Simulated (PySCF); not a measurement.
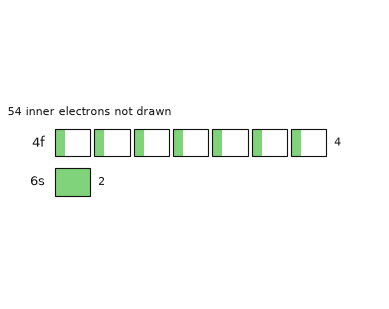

The outer shells of the nominal configuration: a box for each of the 2l + 1 orbitals, shaded by the share of the shell that is filled, with the electron count at the right.

Nd: atomic calculation

- system: Nd, configuration 1s2 2s2 2p6 3s2 3p6 3d10 4s2 4p6 4d10 4f4 5s2 5p6 6s2, multiplicity 5.
- method: unrestricted PBE0, x2c-TZVPPall, spin-free X2C-1e, Gaussian nucleus (PySCF)

**Output (extracts)**
```
damping factor = 0
level_shift factor = 0
DIIS = <class 'pyscf.scf.diis.CDIIS'>
diis_start_cycle = 1
diis_space = 10
diis_damp = 0
SCF conv_tol = 1e-09
SCF conv_tol_grad = None
number electrons alpha = 32  beta = 28
XC functionals = PBE0
    C. Adamo and V. Barone.,  J. Chem. Phys. 110, 6158 (1999)
    M. Ernzerhof and G. E. Scuseria.,  J. Chem. Phys. 110, 5029 (1999)
cycle= 1 E= -9622.89971361032  delta_E= -0.0187  |g|= 0.068  |ddm|= 0.545
cycle= 2 E= -9622.8996499427  delta_E= 6.37e-05  |g|= 0.07  |ddm|= 0.124
cycle= 3 E= -9622.90024874106  delta_E= -0.000599  |g|= 0.0082  |ddm|= 0.0509
cycle= 4 E= -9622.90025920222  delta_E= -1.05e-05  |g|= 0.000667  |ddm|= 0.0124
cycle= 5 E= -9622.9002593668  delta_E= -1.65e-07  |g|= 9.2e-05  |ddm|= 0.00127
cycle= 6 E= -9622.90025936965  delta_E= -2.84e-09  |g|= 1.68e-05  |ddm|= 0.000308
cycle= 7 E= -9622.90025936978  delta_E= -1.35e-10  |g|= 1.85e-06  |ddm|= 7.4e-05
converged SCF energy = -9622.90025936978  <S^2> = 6.003152  2S+1 = 5.0012607
```

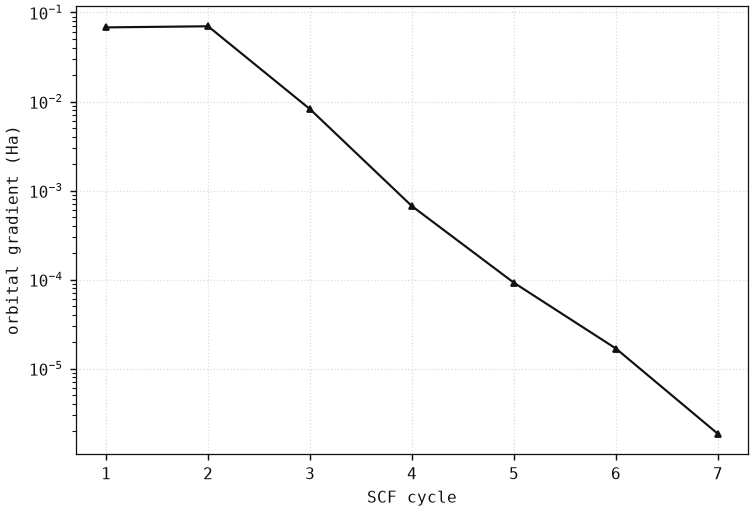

Convergence: orbital gradient against the SCF cycle. The residual falls almost steadily, with no more than small rises or pauses. It goes from 0.068 to 1.9×10⁻⁶ in 7 steps.

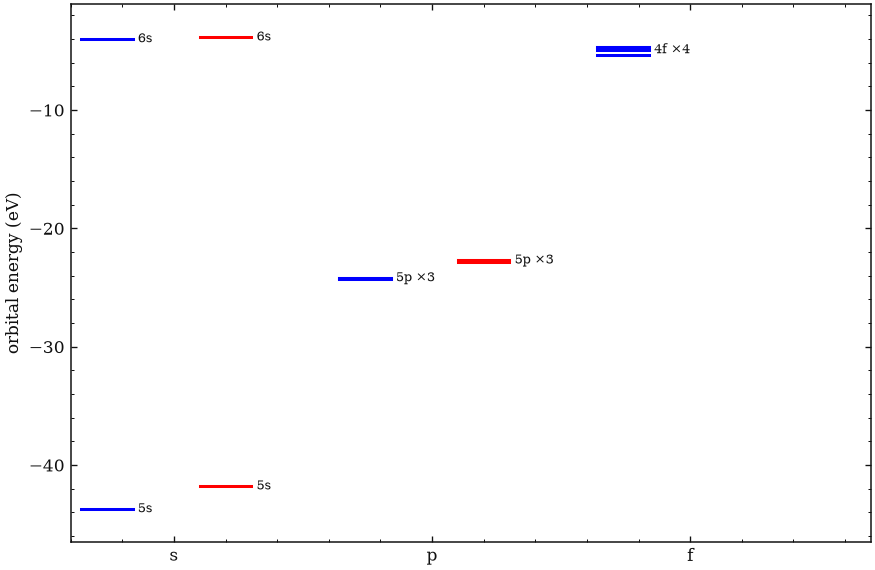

Orbital energies of the mean field, from the top down to −43.7 eV, by angular momentum, α spin at the left of each column and β at the right; ×n counts the orbitals under one label. The highest filled orbital is 6s β at −3.85 eV, the lowest empty one d α at −1.12 eV.

**Input**
```python
from pyscf import gto, scf, dft, mp, cc
import basis_set_exchange as bse
mol = gto.M(atom="Nd 0 0 0", charge=0, spin=4, symmetry="D2h",
            basis=gto.basis.parse(bse.get_basis("x2c-TZVPPall", elements=["Nd"], fmt="nwchem")),
            nucmod="G")
mf = dft.UKS(mol, xc="PBE0").sfx2c1e()
mf.irrep_nelec = {'Ag': (10, 10), 'B1g': (2, 2), 'B2g': (2, 2), 'B3g': (2, 2), 'Au': (1, 0), 'B1u': (6, 4), 'B2u': (5, 4), 'B3u': (4, 4)}
mf.kernel()
```

The script is an equivalent of what the driver set up; the driver started from orbitals of its own, so the log can be shorter than this script's would be, and it computed the properties (radii, ⟨L²⟩, response) afterwards. It held the occupations shell by shell, which the script's counts by irreducible representation don't always enforce.

**Results in brief**

```tsv
quantity	value
outcome	converged
total energy	−9622.9003 hartree
⟨S²⟩	6.003
⟨L²⟩	34.01
SCF iterations	7
hardware	1 CPU thread, shared host
CPU time	5.9 s (integrals apart)
```

**Remarks**

⟨L²⟩ departs from that of the intended term, so the determinant mixes terms.
